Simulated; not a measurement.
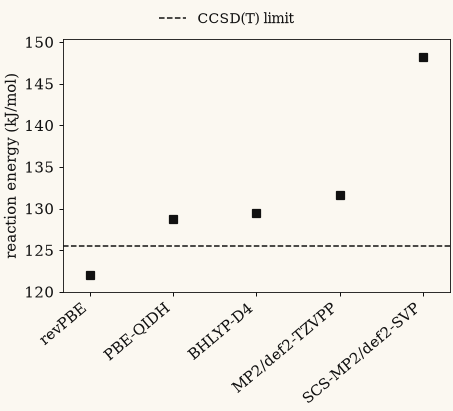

Electronic reaction energy of CH₄BFO (CB(O)F) + H₂ ([H][H]) → CH₄BF (CBF) + H₂O (O) (SMILES in brackets) at several levels (functionals in def2-TZVPP unless a basis is named), isolated molecules at PBE0-D4 triple-zeta geometries, minima by their frequencies, no zero-point or thermal terms. The line is frozen-core CCSD(T) at the basis limit (MP2 extrapolated from triple and quadruple zeta, plus CCSD(T) less MP2 in a smaller set). PBE-QIDH holds a correlation term that converges slowly with the basis, so part of the distance to the limit is basis error. No dispersion term is added to revPBE and PBE-QIDH. The distance of MP2/def2-TZVPP and SCS-MP2/def2-SVP to the limit includes basis error.

### What do zero-point energy and temperature add?

Zero-point change 10.4 kJ/mol; at 298.15 K and 1 bar the CCSD(T) limit plus thermal terms gives an enthalpy of reaction of 135.5 and a free energy of 124.1 kJ/mol (harmonic PBE0-D4 modes, ideal gas).

### Which level comes closest to the line (CCSD(T) limit), and which misses most?

Closest PBE-QIDH (128.7 kJ/mol), against 125.5 kJ/mol; farthest SCS-MP2/def2-SVP (148.2 kJ/mol).
